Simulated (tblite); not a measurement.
# C2H7BClFSi (SMILES C[SiH](Cl)CBF): a chain of runs, part 2 of 2

tblite 0.8.0. The steps go on from the part before.

## (5) A structure relaxation at GFN2-xTB (run 6)

File run.py:

```python
"""GFN2-xTB geometry optimisation with ASE"""
import json
import numpy as np
from ase import Atoms
from tblite.ase import TBLite
from ase.units import Hartree
from ase.units import Debye
from ase.optimize import MDMin

molecule = Atoms(
    symbols=["C", "Si", "Cl", "C", "B", "F", "H", "H", "H", "H", "H", "H", "H"],
    positions=[
        [-0.193100, -0.713100, 1.675400],
        [0.824100, -0.628000, 0.131800],
        [1.398900, -2.571500, -0.353600],
        [-0.062400, 0.095400, -1.306700],
        [-0.507000, 1.593300, -1.030800],
        [-1.893900, 2.023200, -0.951100],
        [-0.519200, 0.366200, 1.936900],
        [-1.106500, -1.263600, 1.459200],
        [0.335900, -1.097300, 2.543900],
        [2.018800, 0.203700, 0.410300],
        [-1.073000, -0.507800, -1.428600],
        [0.501100, 0.037900, -2.205600],
        [0.296500, 2.426900, -0.866400],
    ],
)
start = molecule.get_positions()

molecule.calc = TBLite(method="GFN2-xTB", charge=0, multiplicity=1, verbosity=0)
opt = MDMin(molecule, trajectory="opt.traj", logfile="-")
done = opt.run(fmax=0.05, steps=300)
print("converged:", done, "after", opt.nsteps, "steps")
print(f"E: {molecule.get_potential_energy() / Hartree:.6f} Eh")
print(f"Dipole: {np.linalg.norm(molecule.get_dipole_moment()) / Debye:.4f} D")
for a, q in zip(molecule, molecule.get_charges()):
    print(f"{a.symbol}{a.index + 1} {q:+.4f}")
print("Final positions (angstrom):")
for a in molecule:
    print(f"{a.symbol:<2} {a.x:12.6f} {a.y:12.6f} {a.z:12.6f}")
print(f"largest displacement {np.linalg.norm(molecule.positions - start, axis=1).max():.4f} angstrom")
json.dump(dict(energy=molecule.get_potential_energy(), forces=molecule.get_forces().tolist(), dipole=molecule.get_dipole_moment().tolist(), charges=molecule.get_charges().tolist(),
               symbols=molecule.get_chemical_symbols(), start=start.tolist(), final=molecule.positions.tolist(), success=bool(done)), open("results.json", "w"))
```

Command:

```bash
$ python run.py
```

The log of the run:

```text
Step     Time          Energy          fmax
MDMin:    0 hh:mm:ss     -548.530522        3.937468
MDMin:    1 hh:mm:ss     -549.090341        1.020816
MDMin:    2 hh:mm:ss     -549.108100        1.564947
MDMin:    3 hh:mm:ss     -549.135661        1.122685
MDMin:    4 hh:mm:ss     -549.166686        0.684970
MDMin:    5 hh:mm:ss     -549.174260        0.377662
MDMin:    6 hh:mm:ss     -549.178166        0.337067
MDMin:    7 hh:mm:ss     -549.180115        0.391278
MDMin:    8 hh:mm:ss     -549.181118        0.584218
MDMin:    9 hh:mm:ss     -549.183623        0.426275
MDMin:   10 hh:mm:ss     -549.186601        0.270390
MDMin:   11 hh:mm:ss     -549.188019        0.170211
MDMin:   12 hh:mm:ss     -549.188936        0.295827
MDMin:   13 hh:mm:ss     -549.188903        0.411342
MDMin:   14 hh:mm:ss     -549.190350        0.372307
MDMin:   15 hh:mm:ss     -549.191861        0.209139
MDMin:   16 hh:mm:ss     -549.192794        0.132053
MDMin:   17 hh:mm:ss     -549.193384        0.189401
MDMin:   18 hh:mm:ss     -549.193459        0.327796
MDMin:   19 hh:mm:ss     -549.193864        0.330242
MDMin:   20 hh:mm:ss     -549.195177        0.187637
MDMin:   21 hh:mm:ss     -549.195800        0.109772
MDMin:   22 hh:mm:ss     -549.196212        0.163164
MDMin:   23 hh:mm:ss     -549.196276        0.258923
MDMin:   24 hh:mm:ss     -549.196683        0.267216
MDMin:   25 hh:mm:ss     -549.197446        0.164574
MDMin:   26 hh:mm:ss     -549.197946        0.096957
MDMin:   27 hh:mm:ss     -549.198263        0.134192
MDMin:   28 hh:mm:ss     -549.198341        0.228409
MDMin:   29 hh:mm:ss     -549.198531        0.247293
MDMin:   30 hh:mm:ss     -549.199228        0.152614
MDMin:   31 hh:mm:ss     -549.199626        0.093485
MDMin:   32 hh:mm:ss     -549.199888        0.123496
MDMin:   33 hh:mm:ss     -549.199963        0.199514
MDMin:   34 hh:mm:ss     -549.200183        0.216520
MDMin:   35 hh:mm:ss     -549.200665        0.147672
MDMin:   36 hh:mm:ss     -549.201036        0.089751
MDMin:   37 hh:mm:ss     -549.201266        0.109269
MDMin:   38 hh:mm:ss     -549.201354        0.183659
MDMin:   39 hh:mm:ss     -549.201476        0.209429
MDMin:   40 hh:mm:ss     -549.201950        0.143393
MDMin:   41 hh:mm:ss     -549.202279        0.088903
MDMin:   42 hh:mm:ss     -549.202490        0.104512
MDMin:   43 hh:mm:ss     -549.202579        0.168138
MDMin:   44 hh:mm:ss     -549.202725        0.193056
MDMin:   45 hh:mm:ss     -549.203086        0.143579
MDMin:   46 hh:mm:ss     -549.203416        0.087388
MDMin:   47 hh:mm:ss     -549.203614        0.096571
MDMin:   48 hh:mm:ss     -549.203712        0.159204
MDMin:   49 hh:mm:ss     -549.203800        0.190574
MDMin:   50 hh:mm:ss     -549.204171        0.141896
MDMin:   51 hh:mm:ss     -549.204474        0.087681
MDMin:   52 hh:mm:ss     -549.204665        0.095008
MDMin:   53 hh:mm:ss     -549.204764        0.148900
MDMin:   54 hh:mm:ss     -549.204872        0.180480
MDMin:   55 hh:mm:ss     -549.205167        0.143370
MDMin:   56 hh:mm:ss     -549.205477        0.087591
MDMin:   57 hh:mm:ss     -549.205661        0.090162
MDMin:   58 hh:mm:ss     -549.205769        0.141636
MDMin:   59 hh:mm:ss     -549.205837        0.177552
MDMin:   60 hh:mm:ss     -549.206141        0.142786
MDMin:   61 hh:mm:ss     -549.206431        0.087512
MDMin:   62 hh:mm:ss     -549.206612        0.088546
MDMin:   63 hh:mm:ss     -549.206718        0.134345
MDMin:   64 hh:mm:ss     -549.206800        0.171967
MDMin:   65 hh:mm:ss     -549.207048        0.144412
MDMin:   66 hh:mm:ss     -549.207348        0.088086
MDMin:   67 hh:mm:ss     -549.207524        0.084873
MDMin:   68 hh:mm:ss     -549.207639        0.127742
MDMin:   69 hh:mm:ss     -549.207692        0.168134
MDMin:   70 hh:mm:ss     -549.207945        0.144527
MDMin:   71 hh:mm:ss     -549.208226        0.088992
MDMin:   72 hh:mm:ss     -549.208402        0.083262
MDMin:   73 hh:mm:ss     -549.208515        0.120485
MDMin:   74 hh:mm:ss     -549.208580        0.163621
MDMin:   75 hh:mm:ss     -549.208784        0.146140
MDMin:   76 hh:mm:ss     -549.209075        0.089802
MDMin:   77 hh:mm:ss     -549.209248        0.080280
MDMin:   78 hh:mm:ss     -549.209369        0.114483
MDMin:   79 hh:mm:ss     -549.209412        0.159240
MDMin:   80 hh:mm:ss     -549.209618        0.146990
MDMin:   81 hh:mm:ss     -549.209890        0.091916
MDMin:   82 hh:mm:ss     -549.210065        0.078556
MDMin:   83 hh:mm:ss     -549.210185        0.106684
MDMin:   84 hh:mm:ss     -549.210238        0.155191
MDMin:   85 hh:mm:ss     -549.210398        0.148609
MDMin:   86 hh:mm:ss     -549.210681        0.093360
MDMin:   87 hh:mm:ss     -549.210856        0.076083
MDMin:   88 hh:mm:ss     -549.210980        0.101722
MDMin:   89 hh:mm:ss     -549.211017        0.150785
MDMin:   90 hh:mm:ss     -549.211179        0.149973
MDMin:   91 hh:mm:ss     -549.211442        0.095471
MDMin:   92 hh:mm:ss     -549.211622        0.074191
MDMin:   93 hh:mm:ss     -549.211745        0.094376
MDMin:   94 hh:mm:ss     -549.211790        0.147499
MDMin:   95 hh:mm:ss     -549.211908        0.151597
MDMin:   96 hh:mm:ss     -549.212185        0.098723
MDMin:   97 hh:mm:ss     -549.212364        0.071933
MDMin:   98 hh:mm:ss     -549.212490        0.089727
MDMin:   99 hh:mm:ss     -549.212523        0.143469
MDMin:  100 hh:mm:ss     -549.212643        0.153785
MDMin:  101 hh:mm:ss     -549.212900        0.100760
MDMin:  102 hh:mm:ss     -549.213087        0.069827
MDMin:  103 hh:mm:ss     -549.213211        0.085941
MDMin:  104 hh:mm:ss     -549.213251        0.141079
MDMin:  105 hh:mm:ss     -549.213331        0.155147
MDMin:  106 hh:mm:ss     -549.213603        0.103824
MDMin:  107 hh:mm:ss     -549.213786        0.070855
MDMin:  108 hh:mm:ss     -549.213907        0.083388
MDMin:  109 hh:mm:ss     -549.213949        0.132935
MDMin:  110 hh:mm:ss     -549.214041        0.150667
MDMin:  111 hh:mm:ss     -549.214273        0.104601
MDMin:  112 hh:mm:ss     -549.214461        0.069637
MDMin:  113 hh:mm:ss     -549.214580        0.081158
MDMin:  114 hh:mm:ss     -549.214630        0.129806
MDMin:  115 hh:mm:ss     -549.214693        0.148701
MDMin:  116 hh:mm:ss     -549.214933        0.106479
MDMin:  117 hh:mm:ss     -549.215113        0.071166
MDMin:  118 hh:mm:ss     -549.215229        0.079179
MDMin:  119 hh:mm:ss     -549.215281        0.122178
MDMin:  120 hh:mm:ss     -549.215356        0.144240
MDMin:  121 hh:mm:ss     -549.215559        0.106267
MDMin:  122 hh:mm:ss     -549.215744        0.069578
MDMin:  123 hh:mm:ss     -549.215858        0.077452
MDMin:  124 hh:mm:ss     -549.215915        0.120213
MDMin:  125 hh:mm:ss     -549.215968        0.142201
MDMin:  126 hh:mm:ss     -549.216179        0.107615
MDMin:  127 hh:mm:ss     -549.216355        0.070948
MDMin:  128 hh:mm:ss     -549.216466        0.075537
MDMin:  129 hh:mm:ss     -549.216523        0.113613
MDMin:  130 hh:mm:ss     -549.216586        0.138936
MDMin:  131 hh:mm:ss     -549.216767        0.106929
MDMin:  132 hh:mm:ss     -549.216947        0.069580
MDMin:  133 hh:mm:ss     -549.217056        0.074267
MDMin:  134 hh:mm:ss     -549.217117        0.111678
MDMin:  135 hh:mm:ss     -549.217163        0.135985
MDMin:  136 hh:mm:ss     -549.217348        0.108092
MDMin:  137 hh:mm:ss     -549.217520        0.070493
MDMin:  138 hh:mm:ss     -549.217627        0.072227
MDMin:  139 hh:mm:ss     -549.217687        0.106212
MDMin:  140 hh:mm:ss     -549.217740        0.134343
MDMin:  141 hh:mm:ss     -549.217901        0.107447
MDMin:  142 hh:mm:ss     -549.218076        0.069461
MDMin:  143 hh:mm:ss     -549.218181        0.071184
MDMin:  144 hh:mm:ss     -549.218245        0.103934
MDMin:  145 hh:mm:ss     -549.218284        0.130640
MDMin:  146 hh:mm:ss     -549.218448        0.108827
MDMin:  147 hh:mm:ss     -549.218615        0.070580
MDMin:  148 hh:mm:ss     -549.218719        0.069078
MDMin:  149 hh:mm:ss     -549.218782        0.098414
MDMin:  150 hh:mm:ss     -549.218827        0.129317
MDMin:  151 hh:mm:ss     -549.218968        0.108070
MDMin:  152 hh:mm:ss     -549.219138        0.069726
MDMin:  153 hh:mm:ss     -549.219240        0.068215
MDMin:  154 hh:mm:ss     -549.219307        0.096130
MDMin:  155 hh:mm:ss     -549.219341        0.125238
MDMin:  156 hh:mm:ss     -549.219483        0.109580
MDMin:  157 hh:mm:ss     -549.219645        0.071321
MDMin:  158 hh:mm:ss     -549.219747        0.066161
MDMin:  159 hh:mm:ss     -549.219813        0.090311
MDMin:  160 hh:mm:ss     -549.219851        0.123844
MDMin:  161 hh:mm:ss     -549.219972        0.108906
MDMin:  162 hh:mm:ss     -549.220138        0.070570
MDMin:  163 hh:mm:ss     -549.220238        0.065384
MDMin:  164 hh:mm:ss     -549.220308        0.088212
MDMin:  165 hh:mm:ss     -549.220336        0.119856
MDMin:  166 hh:mm:ss     -549.220457        0.110759
MDMin:  167 hh:mm:ss     -549.220615        0.072488
MDMin:  168 hh:mm:ss     -549.220716        0.063247
MDMin:  169 hh:mm:ss     -549.220785        0.083020
MDMin:  170 hh:mm:ss     -549.220818        0.118745
MDMin:  171 hh:mm:ss     -549.220918        0.110371
MDMin:  172 hh:mm:ss     -549.221080        0.071699
MDMin:  173 hh:mm:ss     -549.221181        0.062425
MDMin:  174 hh:mm:ss     -549.221252        0.080239
MDMin:  175 hh:mm:ss     -549.221277        0.114844
MDMin:  176 hh:mm:ss     -549.221377        0.112487
MDMin:  177 hh:mm:ss     -549.221531        0.073945
MDMin:  178 hh:mm:ss     -549.221633        0.060263
MDMin:  179 hh:mm:ss     -549.221704        0.076942
MDMin:  180 hh:mm:ss     -549.221732        0.113971
MDMin:  181 hh:mm:ss     -549.221813        0.112296
MDMin:  182 hh:mm:ss     -549.221972        0.073091
MDMin:  183 hh:mm:ss     -549.222074        0.059430
MDMin:  184 hh:mm:ss     -549.222146        0.072936
MDMin:  185 hh:mm:ss     -549.222167        0.110349
MDMin:  186 hh:mm:ss     -549.222248        0.114629
MDMin:  187 hh:mm:ss     -549.222399        0.075542
MDMin:  188 hh:mm:ss     -549.222503        0.057258
MDMin:  189 hh:mm:ss     -549.222575        0.071264
MDMin:  190 hh:mm:ss     -549.222599        0.109785
MDMin:  191 hh:mm:ss     -549.222661        0.114557
MDMin:  192 hh:mm:ss     -549.222818        0.075644
MDMin:  193 hh:mm:ss     -549.222922        0.056412
MDMin:  194 hh:mm:ss     -549.222994        0.067664
MDMin:  195 hh:mm:ss     -549.223013        0.106553
MDMin:  196 hh:mm:ss     -549.223076        0.117000
MDMin:  197 hh:mm:ss     -549.223224        0.077039
MDMin:  198 hh:mm:ss     -549.223331        0.054689
MDMin:  199 hh:mm:ss     -549.223402        0.066409
MDMin:  200 hh:mm:ss     -549.223424        0.105541
MDMin:  201 hh:mm:ss     -549.223471        0.115804
MDMin:  202 hh:mm:ss     -549.223624        0.078075
MDMin:  203 hh:mm:ss     -549.223727        0.055927
MDMin:  204 hh:mm:ss     -549.223797        0.064335
MDMin:  205 hh:mm:ss     -549.223821        0.099267
MDMin:  206 hh:mm:ss     -549.223873        0.113110
MDMin:  207 hh:mm:ss     -549.224006        0.077610
MDMin:  208 hh:mm:ss     -549.224112        0.054441
MDMin:  209 hh:mm:ss     -549.224180        0.063594
MDMin:  210 hh:mm:ss     -549.224207        0.098361
MDMin:  211 hh:mm:ss     -549.224247        0.110942
MDMin:  212 hh:mm:ss     -549.224383        0.078902
MDMin:  213 hh:mm:ss     -549.224485        0.055469
MDMin:  214 hh:mm:ss     -549.224551        0.061735
MDMin:  215 hh:mm:ss     -549.224579        0.093143
MDMin:  216 hh:mm:ss     -549.224624        0.108977
MDMin:  217 hh:mm:ss     -549.224744        0.077668
MDMin:  218 hh:mm:ss     -549.224848        0.053839
MDMin:  219 hh:mm:ss     -549.224912        0.061147
MDMin:  220 hh:mm:ss     -549.224942        0.092791
MDMin:  221 hh:mm:ss     -549.224977        0.106948
MDMin:  222 hh:mm:ss     -549.225101        0.078867
MDMin:  223 hh:mm:ss     -549.225199        0.054747
MDMin:  224 hh:mm:ss     -549.225263        0.059427
MDMin:  225 hh:mm:ss     -549.225292        0.088170
MDMin:  226 hh:mm:ss     -549.225332        0.105374
MDMin:  227 hh:mm:ss     -549.225442        0.077418
MDMin:  228 hh:mm:ss     -549.225541        0.053207
MDMin:  229 hh:mm:ss     -549.225603        0.058989
MDMin:  230 hh:mm:ss     -549.225634        0.087956
MDMin:  231 hh:mm:ss     -549.225665        0.103281
MDMin:  232 hh:mm:ss     -549.225778        0.078488
MDMin:  233 hh:mm:ss     -549.225873        0.053919
MDMin:  234 hh:mm:ss     -549.225934        0.057273
MDMin:  235 hh:mm:ss     -549.225964        0.083838
MDMin:  236 hh:mm:ss     -549.225999        0.102238
MDMin:  237 hh:mm:ss     -549.226100        0.077037
MDMin:  238 hh:mm:ss     -549.226197        0.052455
MDMin:  239 hh:mm:ss     -549.226255        0.056878
MDMin:  240 hh:mm:ss     -549.226287        0.083499
MDMin:  241 hh:mm:ss     -549.226315        0.099851
MDMin:  242 hh:mm:ss     -549.226418        0.077925
MDMin:  243 hh:mm:ss     -549.226510        0.053041
MDMin:  244 hh:mm:ss     -549.226568        0.055225
MDMin:  245 hh:mm:ss     -549.226599        0.079784
MDMin:  246 hh:mm:ss     -549.226630        0.099116
MDMin:  247 hh:mm:ss     -549.226723        0.076416
MDMin:  248 hh:mm:ss     -549.226816        0.051699
MDMin:  249 hh:mm:ss     -549.226872        0.054906
MDMin:  250 hh:mm:ss     -549.226904        0.079374
MDMin:  251 hh:mm:ss     -549.226929        0.096534
MDMin:  252 hh:mm:ss     -549.227023        0.077187
MDMin:  253 hh:mm:ss     -549.227112        0.052113
MDMin:  254 hh:mm:ss     -549.227168        0.053283
MDMin:  255 hh:mm:ss     -549.227199        0.076067
MDMin:  256 hh:mm:ss     -549.227226        0.096165
MDMin:  257 hh:mm:ss     -549.227312        0.075665
MDMin:  258 hh:mm:ss     -549.227401        0.050881
MDMin:  259 hh:mm:ss     -549.227455        0.053010
MDMin:  260 hh:mm:ss     -549.227487        0.075587
MDMin:  261 hh:mm:ss     -549.227509        0.093458
MDMin:  262 hh:mm:ss     -549.227596        0.076360
MDMin:  263 hh:mm:ss     -549.227682        0.051324
MDMin:  264 hh:mm:ss     -549.227734        0.051463
MDMin:  265 hh:mm:ss     -549.227766        0.072364
MDMin:  266 hh:mm:ss     -549.227790        0.093074
MDMin:  267 hh:mm:ss     -549.227868        0.074861
MDMin:  268 hh:mm:ss     -549.227954        0.050188
MDMin:  269 hh:mm:ss     -549.228006        0.051214
MDMin:  270 hh:mm:ss     -549.228038        0.071820
MDMin:  271 hh:mm:ss     -549.228058        0.090296
MDMin:  272 hh:mm:ss     -549.228137        0.075520
MDMin:  273 hh:mm:ss     -549.228219        0.050725
MDMin:  274 hh:mm:ss     -549.228270        0.049752
converged: True after 274 steps
E: -20.183767 Eh
Dipole: 0.9937 D
C1 -0.2066
Si2 +0.5208
Cl3 -0.2444
C4 -0.2470
B5 +0.3634
F6 -0.2689
H7 +0.0415
H8 +0.0573
H9 +0.0450
H10 -0.0591
H11 +0.0533
H12 +0.0415
H13 -0.0968
Final positions (angstrom):
C     -0.251773    -0.668822     1.697834
Si     0.838130    -0.619816     0.145292
Cl     1.358651    -2.513975    -0.360685
C     -0.102958     0.131189    -1.345292
B     -0.519154     1.601992    -1.053570
F     -1.744265     1.862745    -0.638581
H     -0.571468     0.329389     1.981502
H     -1.146357    -1.266264     1.538259
H      0.280163    -1.100069     2.541627
H      2.080034     0.119903     0.391946
H     -0.969154    -0.499489    -1.547587
H      0.563362     0.064088    -2.203351
H      0.204989     2.524430    -1.132695
largest displacement 0.3818 angstrom
```

It took 2.8 s on 1 thread of Intel Xeon at 2.70GHz, shared host.

Step by step:

```csv
step,energy from the first frame kept (eV),largest force (eV/Å)
0,0.0000,3.9375
11,-0.6575,0.1702
22,-0.6657,0.1632
33,-0.6694,0.1995
44,-0.6722,0.1931
55,-0.6746,0.1434
66,-0.6768,0.0881
77,-0.6787,0.0803
88,-0.6805,0.1017
99,-0.6820,0.1435
110,-0.6835,0.1507
121,-0.6850,0.1063
132,-0.6864,0.0696
143,-0.6877,0.0712
154,-0.6888,0.0961
165,-0.6898,0.1199
176,-0.6909,0.1125
187,-0.6919,0.0755
198,-0.6928,0.0547
209,-0.6937,0.0636
220,-0.6944,0.0928
231,-0.6951,0.1033
242,-0.6959,0.0779
253,-0.6966,0.0521
264,-0.6972,0.0515
274,-0.6977,0.0498
```

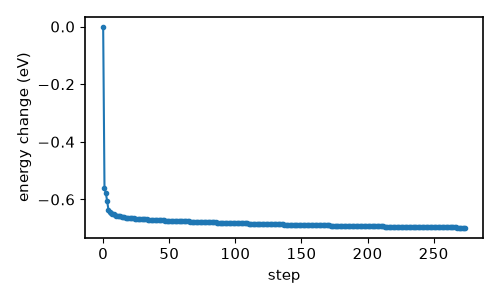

Energy along the run.

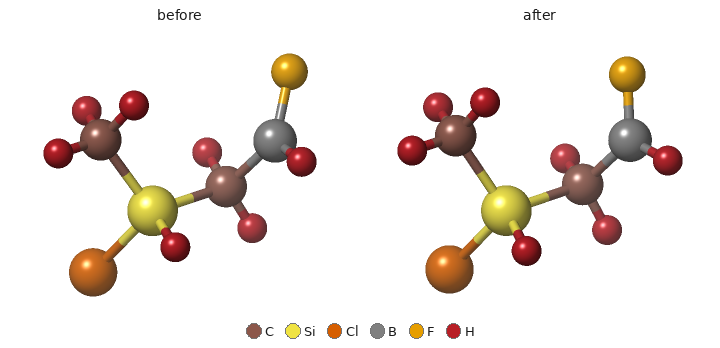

Before and after, at one scale.

After the run. Bond lengths: C1–Si2 1.898 Å, Si2–Cl3 2.028 Å, Si2–C4 1.916 Å, C4–B5 1.556 Å, B5–F6 1.320 Å, C1–H7 1.086 Å, C1–H8 1.088 Å, C1–H9 1.087 Å, Si2–H10 1.466 Å, C4–H11 1.090 Å, C4–H12 1.088 Å, B5–H13 1.175 Å. Some angles: C1–Si2–Cl3 109.1°, C1–Si2–C4 111.4°, Cl3–Si2–C4 107.3°, Si2–C4–B5 110.9°, C4–B5–F6 119.6°, C1–Si2–H10 111.2°, Cl3–Si2–H10 107.2°, C4–Si2–H10 110.4°, Si2–C1–H7 111.0°, Si2–C1–H8 111.5°.

## (6) The series

```csv
run,optimiser,energy (Eh),dipole moment (D),wall time
1,BFGS,-20.183766,1.01,1.6 s
2,LBFGS,-20.183766,1.01,1.6 s
3,BFGSLineSearch,-20.183809,1.01,1.2 s
4,FIRE,-20.183385,1.02,1.1 s
5,FIRE2,-20.183393,1.02,0.99 s
6,MDMin,-20.183767,0.99,2.8 s
```

## (7) Summary of results

This closing draws on all 2 parts.

```
                                quantity         value
run 6, GFN2-xTB: total energy at the end  -20.18377 Eh
          run 6, GFN2-xTB: dipole moment        0.99 D
```

Of the runs within 0.1 mEh of the first, run 3 is fastest: 1.2 s against 1.6 s. The lowest energy is that of run 3; the highest lies 0.012 eV above it. All runs together took 9.3 s, the longest 2.8 s.
